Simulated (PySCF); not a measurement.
| atom | x (Å) | y (Å) | z (Å) |
| --- | --- | --- | --- |
| C | -0.6548 | 1.2291 | -1.1487 |
| C | -0.4655 | 0.2564 | -0.2544 |
| C | -1.5810 | -0.5120 | 0.3889 |
| C | 0.8680 | -0.0997 | 0.1322 |
| C | 1.6394 | -0.9111 | 0.9069 |
| C | 2.2970 | 0.0368 | 0.0725 |
| O | 3.2828 | 0.5568 | -0.3574 |
| H | 0.1771 | 1.7525 | -1.5875 |
| H | -1.6413 | 1.5243 | -1.4627 |
| H | -2.5462 | -0.1666 | 0.0293 |
| H | -1.5419 | -0.3932 | 1.4707 |
| H | -1.4786 | -1.5731 | 0.1664 |
| H | 1.6405 | -1.6997 | 1.6259 |

Geometry: GFN2-xTB.

Theory: PySCF, PBE0/pcSseg-1, SCF density, gas phase, non-relativistic.

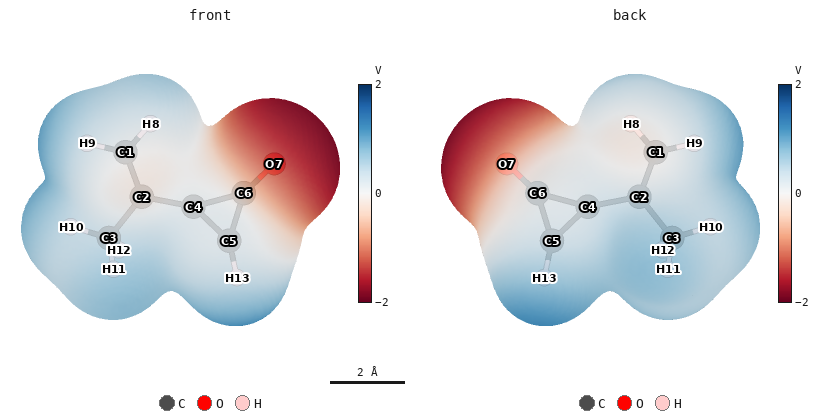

C$_{6}$H$_{6}$O (SMILES C=C(C)c1cc1=O). The electrostatic potential painted on the density surface at 0.001 e/bohr³, seen from the front and from behind; the colour scale runs from red (negative) to blue (positive).

**Describe the electrostatic potential map.**

The most negative region (about −1.9 V, or −44 kcal/mol for a unit charge) lies over O7, the most positive (about +1.2 V, or +28 kcal/mol for a unit charge) over H13. O7 is a likely acceptor of a hydrogen bond.

**How polar is the molecule by this calculation?**

Its dipole moment is 4.72 D.

Time and hardware: the PBE0/pcSseg-1 NMR shielding run behind this (13 atoms in its input) needed 20 s of wall time on one thread of Intel Xeon Platinum 8488C, with a peak memory of 0.72 GiB. The host was shared, so the time is rough.
